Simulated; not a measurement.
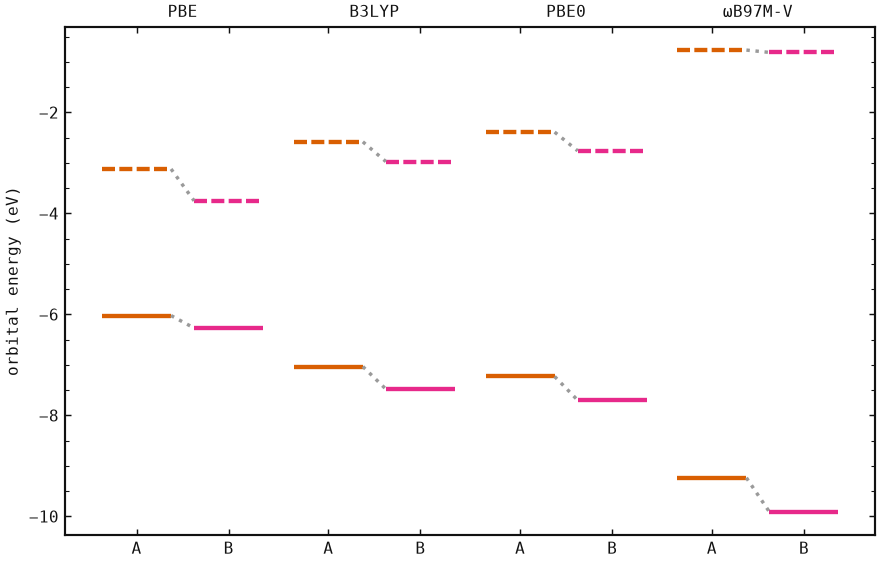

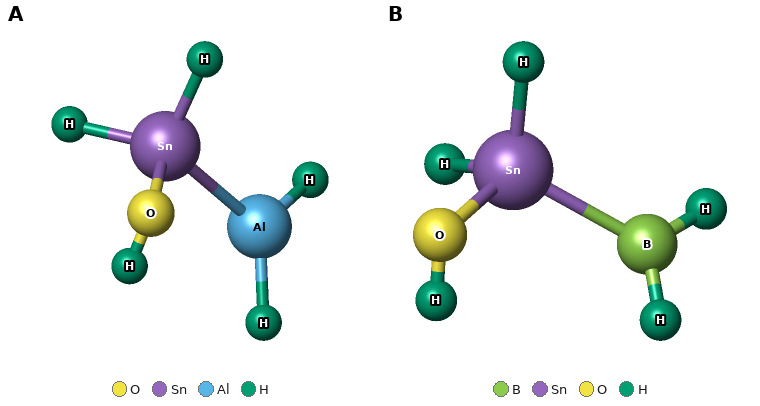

One change: A, AlSnH₅O (SMILES [OH][SnH2][AlH2]), becomes B, BSnH₅O (SMILES [BH2][SnH2][OH]). AlH₂ on Sn is replaced by BH₂. HOMO (solid) and LUMO (dashed) computed in def2-TZVPP at PBE0-D4/def2-TZVP geometries, both minima by their frequencies, gas phase.

What does the change do to HOMO and LUMO?

PBE: the HOMO falls by 0.25 eV, the LUMO falls by 0.63 eV, and the separation goes from 2.90 to 2.52 eV. B3LYP: the HOMO falls by 0.45 eV, the LUMO falls by 0.39 eV, and the separation goes from 4.45 to 4.51 eV. PBE0: the HOMO falls by 0.47 eV, the LUMO falls by 0.37 eV, and the separation goes from 4.84 to 4.94 eV. ωB97M-V: the HOMO falls by 0.68 eV, the LUMO falls by 0.05 eV, and the separation goes from 8.47 to 9.10 eV.

Do the functionals agree on the effect?

They agree on the direction for both levels; the HOMO shift lies between −0.68 and −0.25 eV and the LUMO shift between −0.63 and −0.05 eV, while the separations themselves differ by up to 6.6 eV between functionals.

Note: core potentials past krypton; spin-orbit coupling is left out, and with Sn it can shift these values.
